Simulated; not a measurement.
# NaF: phonon dispersion

NaF, cubic, space group F4̄3m (No. 216), with a = 5.090 Å. The plot shows phonons computed with PBEsol from force constants that density-functional perturbation theory gave on 4 × 4 × 4 wavevectors (a plane-wave cutoff of 420 eV and 8 × 8 × 8 k-points), at the computed lattice constants. The density of states beside it is slightly smoothed.

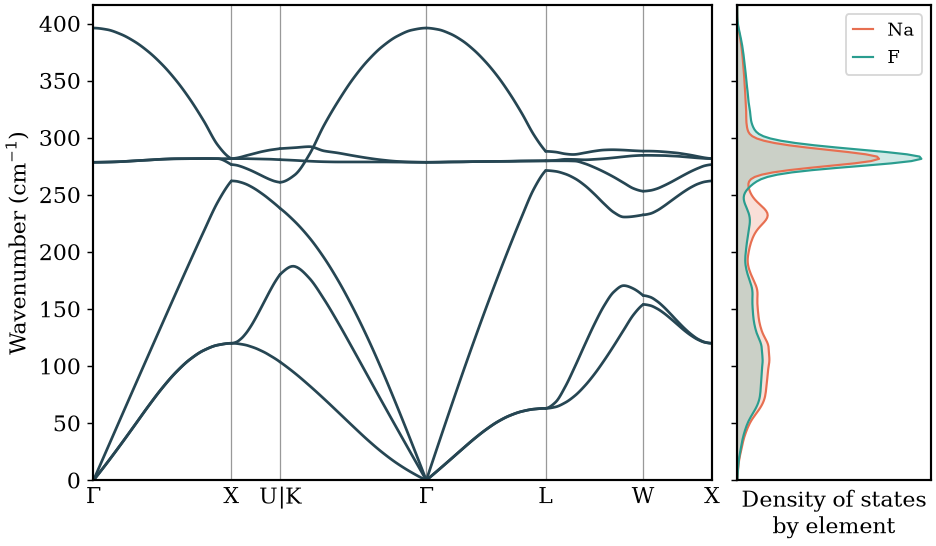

The primitive cell holds two atoms, which makes six branches: three acoustic ones and three optical ones. On the lines shown the spectrum ends at 396 cm⁻¹, at Γ. Half of the modes lie below 258 cm⁻¹, and the density of states is highest near 282 cm⁻¹. Along Γ–X, for example, the two lowest branches coincide: they are the transverse acoustic pair, which reaches 120 cm⁻¹ at X. The slopes of the acoustic branches next to Γ give speeds of sound towards X of 2.4 km/s for the two transverse waves and 4.2 km/s for the longitudinal one. Close to Γ the long-range electric field of the longitudinal optical vibrations matters: towards X the highest mode starts at 396 cm⁻¹, while without that field no zone-centre mode would lie above 279 cm⁻¹.

| point | frequencies (cm⁻¹) |
| --- | --- |
| Γ | 0.0 (3×), 278 (2×), 396 |
| X | 120 (2×), 262, 276, 282 (2×) |
| U, K | 104, 180, 238, 261, 281, 290 |
| L | 63.0 (2×), 271, 280 (2×), 288 |
| W | 154, 162, 232, 253, 285, 288 |

The structure was drawn up for calculations; no measured crystal of this kind stands behind it.

The run (DFPT phonons, PBEsol, NaF, 2 atoms, k-mesh 8×8×8, cutoff 420 eV, q-mesh 4×4×4) took 39 s on 4 threads of Intel Xeon Platinum 8488C (Sapphire Rapids), shared host.
